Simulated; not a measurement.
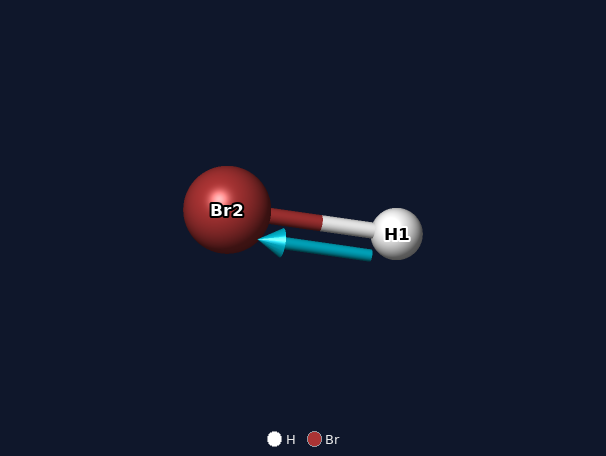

The arrows show one normal mode. Harmonic vibrations computed with RKS PBE0-D4/def2-TZVP at a stationary point of the same level.

> Describe the motion.

Mostly Br–H stretching.

> At what wavenumber does it lie?

2667 cm⁻¹; it is mode 1 of 1 counted from the lowest.

Time and hardware: the PBE0-D4/def2-TZVP vibrational analysis behind this (2 atoms in its input) took 1.8 s (wall time) on 4 threads of Arm Neoverse V2. The host was shared, and the program was a development build.
